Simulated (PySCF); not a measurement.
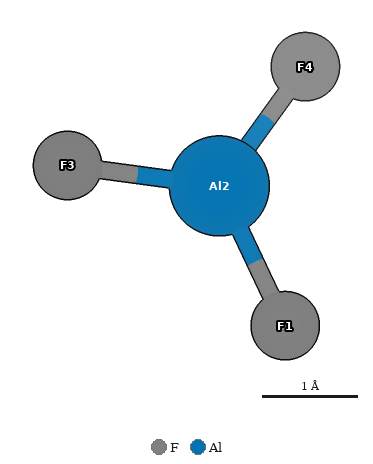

**Figure 1.** The structure (ball-and-stick view, seen at a tilt; atoms are numbered from 1 in the order of the input). Sticks mark near contacts. Bond lengths as drawn: Al–F 1.64 Å.

## Excited-state calculation of AlF$_{3}$

AlF$_{3}$ (Aluminum trifluoride), SMILES [F][Al]([F])[F], computed with TDDFT PBE0/def2-SVPD, vertical, gas phase, core orbitals frozen in the response (PySCF 2.14.0).

The geometry comes from this level: PBE0-D3(BJ)/def2-SVP.

Input
```
{"job": {"kind": "uv", "xc": "PBE0", "basis": "def2-SVPD", "ip": true}, "charge": 0, "multiplicity": 1}
F     -0.795061    -1.442628    -0.018345
Al     0.026694    -0.020086    -0.019376
F      1.669423    -0.019271    -0.017942
F     -0.797295     1.401095    -0.020517
```

The first line tells a small driver script what to run in PySCF; the rest is the geometry in Å.

Launch command:
```bash
OMP_NUM_THREADS=1 python <driver script> task.json out
```

Log
```
coarse grid: 4888 points
cycle   1  E = -541.2864771862  dE =  9.420e-02  |g| = 8.793e-01  |ddm| = 2.155e+00
cycle   2  E = -541.0897573168  dE =  1.967e-01  |g| = 1.430e+00  |ddm| = 1.462e+00
cycle   3  E = -541.4212598909  dE = -3.315e-01  |g| = 1.858e-02  |ddm| = 8.509e-01
cycle   4  E = -541.4213146638  dE = -5.477e-05  |g| = 4.702e-03  |ddm| = 2.039e-02
cycle   5  E = -541.4213179947  dE = -3.331e-06  |g| = 8.967e-04  |ddm| = 4.010e-03
final grid: 46704 points
cycle   6  E = -541.4929562590  dE = -2.009e-05  |g| = 3.897e-03  |ddm| = 1.370e-02
cycle   7  E = -541.4929534472  dE =  2.812e-06  |g| = 5.798e-03  |ddm| = 5.064e-03
cycle   8  E = -541.4929587505  dE = -5.303e-06  |g| = 1.370e-04  |ddm| = 3.176e-03
cycle   9  E = -541.4929587520  dE = -1.511e-09  |g| = 9.932e-05  |ddm| = 1.182e-04
cycle  10  E = -541.4929587535  dE = -1.427e-09  |g| = 3.254e-05  |ddm| = 6.812e-05
cycle  11  E = -541.4929587536  dE = -1.698e-10  |g| = 1.424e-06  |ddm| = 2.390e-05
```

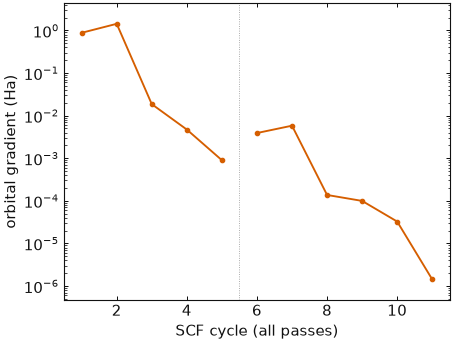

**Figure 2.** Convergence of the self-consistent field: orbital gradient against the SCF cycle. The dotted line marks the change from a coarse to the final integration grid. The first 5 cycles use a coarse grid, the final grid takes over at cycle 6, and the field converges after 11 cycles in all.

```
converged SCF energy = -541.4929587536

Static polarisability (au): isotropic 20.413, principal 18.833 21.198 21.209

Singlet excitations
state   eV       nm        f      main configurations
  1   8.4655    146.5   0.00000   H->L 0.99
  2   8.8994    139.3   0.00000   H-1->L 0.98
  3   8.9025    139.3   0.00000   H-2->L 0.98
  4   9.2110    134.6   0.06730   H-4->L 0.66, H-3->L 0.31
  5   9.2114    134.6   0.06713   H-3->L 0.66, H-4->L 0.31
  6   9.6023    129.1   0.16119   H-5->L 0.99
  7   9.9264    124.9   0.00000   H->L+1 0.99
  8  10.1782    121.8   0.01862   H-6->L 0.83, H-1->L+1 0.15
  9  10.1809    121.8   0.01896   H-7->L 0.83, H-2->L+1 0.15
 10  10.5651    117.4   0.00000   H-3->L+1 0.53, H-4->L+1 0.46

Triplet excitations (Tamm-Dancoff, eV): 8.2268 8.6103 8.6132 8.8395
Vertical ionisation energy (delta-SCF) = 14.5414 eV
Vertical electron affinity (delta-SCF) = 0.2356 eV
```

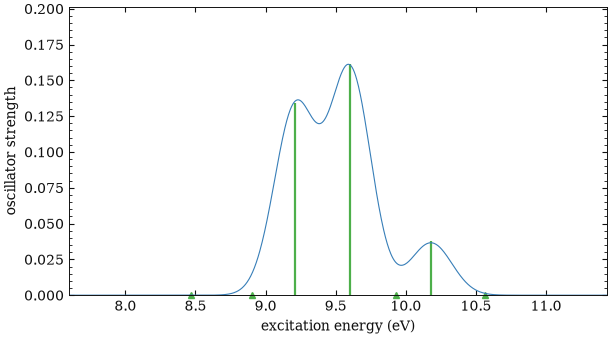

**Figure 3.** Computed excitations as sticks (degenerate states added up, dark ones marked on the axis), with a Gaussian envelope of 0.35 eV full width at half maximum, scaled to the tallest. Of the 10 states the lowest lies at 8.47 eV (f = 0.000); the strongest line is at 9.60 eV, or 129 nm (f = 0.161).

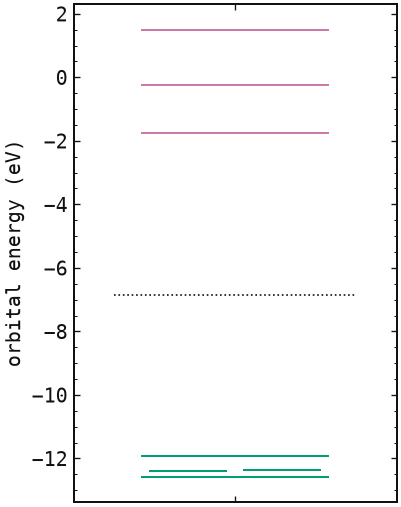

**Figure 4.** Orbital energies near the frontier; the dotted line parts filled from empty levels, and levels within 0.02 eV of each other stand side by side. Highest filled −11.91 eV, lowest empty −1.77 eV, 10.14 eV apart.

Summary

| quantity | value |
| --- | --- |
| outcome | converged |
| total energy | −541.492959 hartree |
| HOMO | −11.91 eV |
| LUMO | −1.77 eV |
| dipole moment | 0.01 D |
| mean polarisability | 20.41 a.u. |
| vertical ionisation energy | 14.54 eV |
| vertical electron affinity | 0.24 eV |
| lowest singlet excitation | 8.47 eV |
| hardware | 1 CPU thread, shared host |
| wall time | 48 s |
| peak memory | 0.39 GiB |

Hardware: one thread of Intel Xeon Platinum 8259CL. The machine was shared with other jobs.
